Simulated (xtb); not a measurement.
**C2H5AlN2 (SMILES C#[C][Al]([NH2])[NH2]), step by step**

We compute a structure relaxation (GFN2-xTB), then vibrational wavenumbers (GFN2-xTB) of C2H5AlN2. 

The results are computed with xtb 6.7.1.

4 further runs of the same task are left out: 3 that didn't finish, 1 set aside as unsound or not needed.

### Step 1. The system as given

C2H5AlN2: 10 atoms, total charge 0, spin state singlet. SMILES: `C#[C][Al]([NH2])[NH2]`. The shape is that of a PBE0-D4/def2-TZVP optimisation. The run starts from this shape.

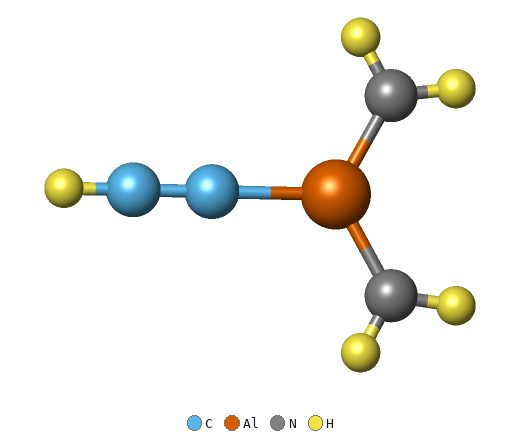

Viewed from a chosen angle; carbon blue, aluminium orange, nitrogen grey, hydrogen yellow.

### Step 2. A structure relaxation at GFN2-xTB (ALPB woctanol) (run 1)

Input file geom.xyz:

```xyz
10

C     -2.368100     1.221100     0.873300
C     -1.345900     0.693600     0.497800
Al     0.265700    -0.138000    -0.094200
N      0.247600    -1.861100    -0.467000
N      1.722400     0.842900    -0.249900
H     -3.269100     1.686000     1.204200
H      1.027400    -2.410800    -0.785900
H     -0.574800    -2.435200    -0.383700
H      1.750000     1.827100    -0.041300
H      2.627700     0.523400    -0.550300
```

Command:

```sh
$ xtb geom.xyz --json --alpb woctanol --opt tight > geom.out 2> xtb.err
```

What it wrote:

```text
* xtb version 6.7.1
   ID    Z sym.   atoms
    1    6 C      1, 2
    2   13 Al     3
    3    7 N      4, 5
    4    1 H      6-10

           -------------------------------------------------
          |                Calculation Setup                |
           -------------------------------------------------

          program call               : xtb geom.xyz --json --alpb woctanol --opt tight
          coordinate file            : geom.xyz
          omp threads                :                     1

           -------------------------------------------------
          |                 G F N 2 - x T B                 |
           -------------------------------------------------

      * Hamiltonian:
        H0-scaling (s, p, d)           1.850000    2.230000    2.230000
        zeta-weighting                 0.500000
      * Dispersion:
        s8                             2.700000
        a1                             0.520000
        a2                             5.000000
        s9                             5.000000
      * Repulsion:
        kExp                           1.500000    1.000000
        rExp                           1.000000
      * Coulomb:
        alpha                          2.000000
        third order                    shell-resolved
        anisotropic                    true
        a3                             3.000000
        a5                             4.000000
        cn-shift                       1.200000
        cn-exp                         4.000000
        max-rad                        5.000000

      * Solvation model:               ALPB
        Solvent                        woctanol
        Parameter file                 internal GFN2-xTB/ALPB
        Dielectric constant                9.8629E+00
        Reference state                gsolv [1 M gas/solution]
        Free energy shift                  2.5121E-03 Eh       1.5764E+00 kcal/mol
        Temperature                        2.9815E+02 K
        Density                            8.3000E-01 kg/L
        Solvent mass                       1.3023E+02 g/mol
        Interaction kernel             P16
        Born radius scaling (c1)           1.6150E+00
        Born radii integrator          GBOBC
        Born offset                        0.0000E+00 a0       0.0000E+00 AA
        H-bond correction              true
        Ion screening                  false
        Surface tension                    1.0000E-05 Eh       1.5569E+01 dyn/cm
        Grid points                               230 per atom

          ...................................................
          :                      SETUP                      :
          :.................................................:
          :  # basis functions                  31          :
          :  # atomic orbitals                  30          :
          :  # shells                           16          :
          :  # electrons                        26          :
          :  max. iterations                   250          :
          :  Hamiltonian                  GFN2-xTB          :
          :  restarted?                      false          :
          :  GBSA solvation                   true          :
          :  PC potential                    false          :
          :  electronic temp.          300.0000000     K    :
          :  accuracy                    1.0000000          :
          :  -> integral cutoff          0.2500000E+02      :
          :  -> integral neglect         0.1000000E-07      :
          :  -> SCF convergence          0.1000000E-05 Eh   :
          :  -> wf. convergence          0.1000000E-03 e    :
          :  Broyden damping             0.4000000          :
          :  net charge                          0          :
          :  unpaired electrons                  0          :
          ...................................................

 iter      E             dE          RMSdq      gap      omega  full diag
   1    -13.8722109 -0.138722E+02  0.178E+01    3.90       0.0  T
   2    -13.8932991 -0.210882E-01  0.787E+00    4.87       1.0  T
   3    -13.7502558  0.143043E+00  0.695E+00    3.91       1.0  T
[... 9 lines of this table left out ...]
  13    -13.9606597 -0.617444E-10  0.655E-05    4.60     482.5  T

   *** convergence criteria satisfied after 13 iterations ***

         #    Occupation            Energy/Eh            Energy/eV
      -------------------------------------------------------------
         1        2.0000           -0.5870682             -15.9749
       ...           ...                  ...                  ...
         7        2.0000           -0.4784258             -13.0186
         8        2.0000           -0.4153588             -11.3025
         9        2.0000           -0.4035592             -10.9814
[... 8 lines of this table left out ...]
        18                         -0.0137372              -0.3738
       ...                                ...                  ...
        30                          1.2807988              34.8523
      -------------------------------------------------------------
                  HL-Gap            0.1689993 Eh            4.5987 eV
             Fermi-level           -0.2781563 Eh           -7.5690 eV

[... 12 lines left out ...]
         :: total energy             -13.706614854118 Eh    ::
[... 38 lines left out ...]
          :   energy convergence         0.1000000E-05 Eh   :
          :   grad. convergence          0.8000000E-03 Eh/α :
[... 26 lines left out ...]
 * total energy  :   -13.7066149 Eh     change       -0.1038281E-10 Eh
[... 16 lines left out ...]
 * total energy  :   -13.7074962 Eh     change       -0.8812991E-03 Eh
[... 16 lines left out ...]
 * total energy  :   -13.7076796 Eh     change       -0.1834217E-03 Eh
[... 16 lines left out ...]
 * total energy  :   -13.7076662 Eh     change        0.1335572E-04 Eh
[... 16 lines left out ...]
 * total energy  :   -13.7076857 Eh     change       -0.1944413E-04 Eh
[... 18 lines left out ...]
 * total energy  :   -13.7076894 Eh     change       -0.3694884E-05 Eh
[... 18 lines left out ...]
 * total energy  :   -13.7076907 Eh     change       -0.1362869E-05 Eh
[... 17 lines left out ...]
 * total energy  :   -13.7076908 Eh     change       -0.7536087E-07 Eh
[... 4 lines left out ...]
   *** GEOMETRY OPTIMIZATION CONVERGED AFTER 8 ITERATIONS ***
[... 2 lines left out ...]
 total energy gain   :        -0.0010759 Eh       -0.6752 kcal/mol
[... 15 lines left out ...]
 final structure:
[... 32 lines left out ...]
          |                Final Singlepoint                |
[... 18 lines left out ...]
          :  -> SCF convergence          0.1000000E-05 Eh   :
          :  -> wf. convergence          0.1000000E-03 e    :
[... 10 lines left out ...]
   *** convergence criteria satisfied after 3 iterations ***
[... 16 lines left out ...]
 SCC (total)                   0 d,  0 h,  0 min,  0.003 sec
 SCC setup                      ...        0 min,  0.000 sec (  4.562%)
 Dispersion                     ...        0 min,  0.000 sec (  0.752%)
 classical contributions        ...        0 min,  0.000 sec (  0.222%)
 integral evaluation            ...        0 min,  0.001 sec ( 19.759%)
 iterations                     ...        0 min,  0.001 sec ( 31.975%)
 molecular gradient             ...        0 min,  0.001 sec ( 39.096%)
 printout                       ...        0 min,  0.000 sec (  3.226%)

         :::::::::::::::::::::::::::::::::::::::::::::::::::::
         ::                     SUMMARY                     ::
         :::::::::::::::::::::::::::::::::::::::::::::::::::::
         :: total energy             -13.707690796396 Eh    ::
         :: w/o Gsasa/hb/shift       -13.694629677134 Eh    ::
         :: gradient norm              0.000090907485 Eh/a0 ::
         :: HOMO-LUMO gap              4.441974464792 eV    ::
         ::.................................................::
         :: SCC energy               -13.953506533613 Eh    ::
         :: -> isotropic ES            0.063587699840 Eh    ::
         :: -> anisotropic ES          0.005528639587 Eh    ::
         :: -> anisotropic XC          0.007963136194 Eh    ::
         :: -> dispersion             -0.004499274848 Eh    ::
         :: -> Gsolv                  -0.014993442961 Eh    ::
         ::    -> Gelec               -0.001932323698 Eh    ::
         ::    -> Gsasa               -0.009164288581 Eh    ::
         ::    -> Ghb                 -0.006408936163 Eh    ::
         ::    -> Gshift               0.002512105481 Eh    ::
         :: repulsion energy           0.245815737217 Eh    ::
         :: add. restraining           0.000000000000 Eh    ::
         :: total charge               0.000000000000 e     ::
         :::::::::::::::::::::::::::::::::::::::::::::::::::::

           -------------------------------------------------
          |                Property Printout                |
           -------------------------------------------------

    * Orbital Energies and Occupations

         #    Occupation            Energy/Eh            Energy/eV
      -------------------------------------------------------------
         1        2.0000           -0.5853054             -15.9270
         2        2.0000           -0.5705492             -15.5254
         3        2.0000           -0.5648568             -15.3705
[... 20 lines of this table left out ...]
        24                          0.1863304               5.0703
       ...                                ...                  ...
        30                          1.2858053              34.9885
      -------------------------------------------------------------
                  HL-Gap            0.1632396 Eh            4.4420 eV
             Fermi-level           -0.2810721 Eh           -7.6484 eV

     #   Z          covCN         q      C6AA      α(0)
     1   6          1.911    -0.093    33.674     9.372
     2   6          1.822    -0.125    34.692     9.517
     3  13          2.414     0.272   101.251    20.932
[... 6 lines of this table left out ...]
    10   1          0.861     0.196     1.125     1.661

 Mol. C6AA /au·bohr⁶  :       1469.004199
 Mol. C8AA /au·bohr⁸  :      53399.250133
 Mol. α(0) /au        :         65.535130

Wiberg/Mayer (AO) data.
largest (>0.10) Wiberg bond orders for each atom

 ---------------------------------------------------------------------------
     #   Z sym  total        # sym  WBO       # sym  WBO       # sym  WBO
 ---------------------------------------------------------------------------
     1   6      3.971 --     2      2.856     6      0.963     3      0.143
     2   6      3.885 --     1      2.856     3      0.923
     3  13      3.883 --     5      1.311     4      1.310     2      0.923
                             1      0.143
     4   7      3.228 --     3      1.310     8      0.915     7      0.912
     5   7      3.228 --     3      1.311     9      0.915    10      0.912
     6   1      0.993 --     1      0.963
     7   1      0.961 --     4      0.912
     8   1      0.963 --     4      0.915
     9   1      0.963 --     5      0.915
    10   1      0.959 --     5      0.912
 ---------------------------------------------------------------------------

Topologies differ in total number of bonds
Writing topology from bond orders to xtbtopo.mol

molecular dipole:
                 x           y           z       tot (Debye)
 q only:        0.629      -0.323      -0.232
   full:        0.529      -0.272      -0.197       1.594
molecular quadrupole (traceless):
                xx          xy          yy          xz          yz          zz
 q only:        0.740       1.484       2.451      -0.780       0.937      -3.191
  q+dip:        4.449      -0.488       3.059      -3.525       2.746      -7.508
   full:        1.706       0.496       2.027      -1.441       1.257      -3.733

           -------------------------------------------------
          |                Geometry Summary                 |
           -------------------------------------------------

      molecular mass/u    :       84.0561205
   center of mass at/Å    :       -0.0996561       0.0508432       0.0412266
  moments of inertia/u·Å² :        0.8657922E+02   0.1943278E+03   0.2809064E+03
rotational constants/cm⁻¹ :        0.1947076E+00   0.8674844E-01   0.6001156E-01

 * 7 selected distances

     #   Z          #   Z                                           value/Å
     1   6          2   6                                         1.2092547
     3  13          4   7                                         1.7775624 (max)
     3  13          5   7                                         1.7774449
     4   7          7   1                                         1.0110854 (min)
     4   7          8   1                                         1.0112649
     5   7          9   1                                         1.0112547
     5   7         10   1                                         1.0111002

 * 3 distinct bonds (by element types)

   Z      Z             #   av. dist./Å        max./Å        min./Å
   6 C    6 C           1     1.2092547     1.2092547     1.2092547
   1 H    7 N           4     1.0111763     1.0112649     1.0110854
   7 N   13 Al          2     1.7775037     1.7775624     1.7774449

optimized geometry written to: xtbopt.xyz

           -------------------------------------------------
          | TOTAL ENERGY              -13.707690796396 Eh   |
          | GRADIENT NORM               0.000090907485 Eh/α |
          | HOMO-LUMO GAP               4.441974464792 eV   |
           -------------------------------------------------

------------------------------------------------------------------------
------------------------------------------------------------------------
 total:
 * wall-time:     0 d,  0 h,  0 min,  0.049 sec
 *  cpu-time:     0 d,  0 h,  0 min,  0.049 sec
 * ratio c/w:     0.997 speedup
 SCF:
 * wall-time:     0 d,  0 h,  0 min,  0.005 sec
 *  cpu-time:     0 d,  0 h,  0 min,  0.005 sec
 * ratio c/w:     0.992 speedup
 ANC optimizer:
 * wall-time:     0 d,  0 h,  0 min,  0.035 sec
 *  cpu-time:     0 d,  0 h,  0 min,  0.035 sec
 * ratio c/w:     1.000 speedup
```

Standard error:

```text
normal termination of xtb
```

It also wrote xtbopt.xyz:

```text
10
 energy: -13.707690796396 gnorm: 0.000090907485 xtb: 6.7.1 (unknown-commit)
C           -2.39516493536521        1.23423896918827        0.88223890635073
C           -1.37206386519879        0.70660686727869        0.51188055101865
Al           0.27751216696032       -0.14319934622549       -0.09635765409567
N            0.24430129846364       -1.88048761451808       -0.47112963356643
N            1.73910258628659        0.85652532501925       -0.25002607831554
H           -3.28827399789871        1.69398222837104        1.20650839837974
H            1.01871403436110       -2.44503276634294       -0.79341407656048
H           -0.57466776560906       -2.46795271388560       -0.38847969053428
H            1.78117164568389        1.84518697087349       -0.04166536708014
H            2.65226883231623        0.54913208024137       -0.55655535559659
```

Wall time 0.063 s (1 thread of Arm Neoverse V1, shared host).

Steps, from the record of the run:

| step | energy from the first frame kept (eV) |
| --- | --- |
| 0 | 0.0000 |
| 1 | -0.0240 |
| 2 | -0.0290 |
| 3 | -0.0286 |
| 4 | -0.0291 |
| 5 | -0.0292 |
| 6 | -0.0293 |
| 7 | -0.0293 |

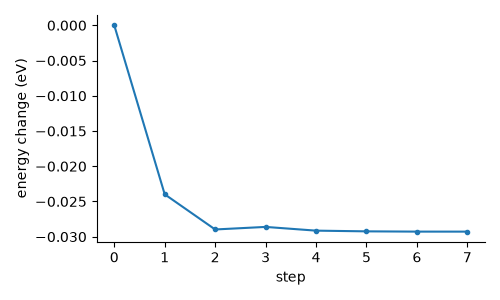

Energy along the run.

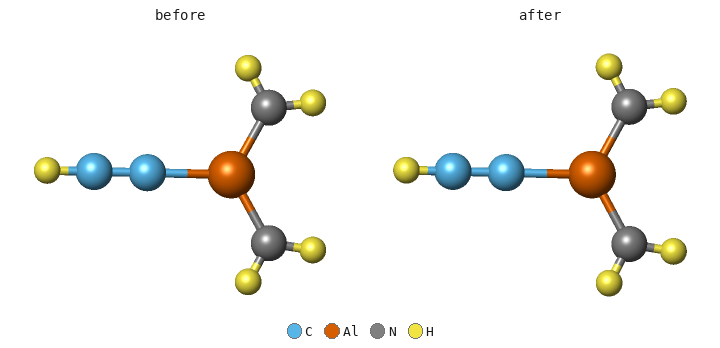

Before and after, at one scale.

After the run. Bond lengths: C1–C2 1.209 Å, C2–Al3 1.953 Å, Al3–N4 1.778 Å, Al3–N5 1.777 Å, C1–H6 1.056 Å, N4–H7 1.011 Å, N4–H8 1.011 Å, N5–H9 1.011 Å, N5–H10 1.011 Å. Some angles: C1–C2–Al3 179.7°, C2–Al3–N4 118.4°, C2–Al3–N5 118.5°, N4–Al3–N5 123.2°, C2–C1–H6 179.9°, Al3–N4–H7 126.8°, Al3–N4–H8 124.4°, Al3–N5–H9 124.5°, Al3–N5–H10 126.7°, H7–N4–H8 108.8°.

### Step 3. Vibrational wavenumbers at GFN2-xTB (ALPB woctanol, hess scc accuracy 0.1, symmetry threshold 0.2) (run 2)

Input file .CHRG:

```
0
```

Input file .UHF:

```
0
```

Input file xcontrol:

```
$hess
   sccacc=0.1
$symmetry
   desy=0.2
$end
```

Input file mol.xyz:

```xyz
10
start
C     -2.39516     1.23424     0.88224
C     -1.37206     0.70661     0.51188
Al     0.27751    -0.14320    -0.09636
N      0.24430    -1.88049    -0.47113
N      1.73910     0.85652    -0.25003
H     -3.28827     1.69398     1.20651
H      1.01871    -2.44503    -0.79341
H     -0.57467    -2.46795    -0.38848
H      1.78117     1.84519    -0.04166
H      2.65227     0.54913    -0.55656
```

Command:

```sh
$ xtb mol.xyz --gfn 2 --hess --json --alpb woctanol --input xcontrol > out.txt 2> xtb.err
```

What it wrote, cut to the lines that bear on the results:

```text
* xtb version 6.7.1
[...]
      * Solvation model:               ALPB
        Solvent                        woctanol
[...]
        Solvent mass                       1.3023E+02 g/mol
[...]
          :  # basis functions                  31          :
[...]
          :  # electrons                        26          :
[...]
          :  Hamiltonian                  GFN2-xTB          :
[...]
          :  net charge                          0          :
          :  unpaired electrons                  0          :
[...]
   *** convergence criteria satisfied after 12 iterations ***
[...]
         ::                     SUMMARY                     ::
         :::::::::::::::::::::::::::::::::::::::::::::::::::::
         :: total energy             -13.707690796442 Eh    ::
         :: w/o Gsasa/hb/shift       -13.694629712597 Eh    ::
         :: gradient norm              0.000096024877 Eh/a0 ::
         :: HOMO-LUMO gap              4.441983185346 eV    ::
         ::.................................................::
         :: SCC energy               -13.953507192749 Eh    ::
         :: -> isotropic ES            0.063588353905 Eh    ::
         :: -> anisotropic ES          0.005528770994 Eh    ::
         :: -> anisotropic XC          0.007963159443 Eh    ::
         :: -> dispersion             -0.004499282355 Eh    ::
         :: -> Gsolv                  -0.014993398660 Eh    ::
         ::    -> Gelec               -0.001932314814 Eh    ::
         ::    -> Gsasa               -0.009164283968 Eh    ::
         ::    -> Ghb                 -0.006408905359 Eh    ::
         ::    -> Gshift               0.002512105481 Eh    ::
[...]
        13        2.0000           -0.3626919              -9.8693 (HOMO)
        14                         -0.1994521              -5.4274 (LUMO)
[...]
molecular dipole:
                 x           y           z       tot (Debye)
 q only:        0.629      -0.323      -0.232
   full:        0.529      -0.272      -0.197       1.594
molecular quadrupole (traceless):
[...]
          | TOTAL ENERGY              -13.707690799810 Eh   |
          | TOTAL ENTHALPY            -13.633079412742 Eh   |
          | TOTAL FREE ENERGY         -13.674738940449 Eh   |
          | GRADIENT NORM               0.000095902024 Eh/α |
[...]
```

Standard error:

```text
normal termination of xtb
```

Run time: 0.26 s. Hardware: 1 thread of Arm Neoverse V1, shared host.

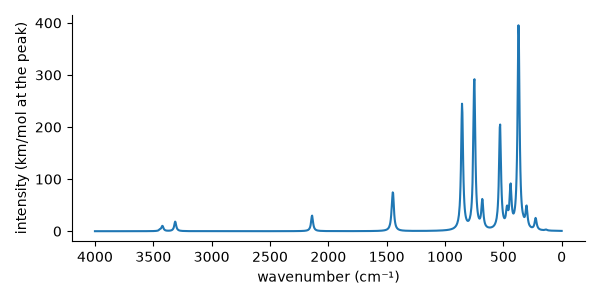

Harmonic infrared spectrum, unscaled, lines broadened by 10 cm⁻¹.

### Step 4. Results

| quantity | value |
| --- | --- |
| run 1, GFN2-xTB: total energy at the end | -13.70769 Eh |
| run 1, GFN2-xTB: dipole moment | 1.59 D |
| run 1, GFN2-xTB: HOMO energy | -9.87 eV |
| run 1, GFN2-xTB: LUMO energy | -5.43 eV |
| run 1, GFN2-xTB: HOMO–LUMO gap | 4.44 eV |
| run 1, GFN2-xTB: dispersion energy | -11.81 kJ/mol |
| run 1, GFN2-xTB: solvent term in the energy | -39.4 kJ/mol |
| run 1, GFN2-xTB: mean polarisability (D4 model) | 65.5 bohr³ |
| run 2, GFN2-xTB: lowest harmonic wavenumber | 83 cm⁻¹ |
| run 2, GFN2-xTB: highest harmonic wavenumber | 3443 cm⁻¹ |
| run 2, GFN2-xTB: zero-point energy | 170.0 kJ/mol |

**Reading.** The optimisation (run 1, GFN2-xTB) took 8 steps and changed the energy by -0.029 eV. Mulliken charges (run 1, GFN2-xTB) run from -0.45 on N4 to +0.27 on Al3. All 24 modes (run 2, GFN2-xTB) are real, so the shape is a minimum at this level.
